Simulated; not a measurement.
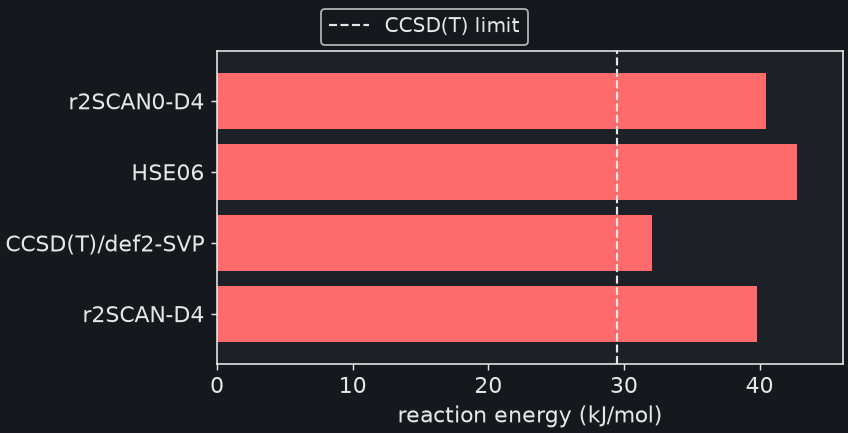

Electronic reaction energy of TiCl₄ ([Cl][Ti]([Cl])([Cl])[Cl]) + CH₄Se (C[SeH]) → CH₃Cl₃SeTi (C[Se][Ti]([Cl])([Cl])[Cl]) + HCl (Cl) (SMILES in brackets) at several levels (functionals in def2-TZVPP unless a basis is named), isolated molecules at PBE0-D4 triple-zeta geometries, minima by their frequencies, no zero-point or thermal terms. The line is frozen-core CCSD(T) at the basis limit (MP2 extrapolated from triple and quadruple zeta, plus CCSD(T) less MP2 in a smaller set). No dispersion term is added to HSE06. The distance of CCSD(T)/def2-SVP to the limit includes basis error.

Question: What do zero-point energy and temperature add?

Answer: Zero-point change −3.1 kJ/mol; at 298.15 K and 1 bar the CCSD(T) limit plus thermal terms gives an enthalpy of reaction of 30.4 and a free energy of 26.9 kJ/mol (harmonic PBE0-D4 modes, ideal gas).

Question: Which level comes closest to the line (CCSD(T) limit), and which misses most?

Answer: Closest CCSD(T)/def2-SVP (32.1 kJ/mol), against 29.5 kJ/mol; farthest HSE06 (42.7 kJ/mol).

Note: no scalar relativity up to krypton; outer-core shells are correlated without core-valence functions, which makes the correlated values less sure.
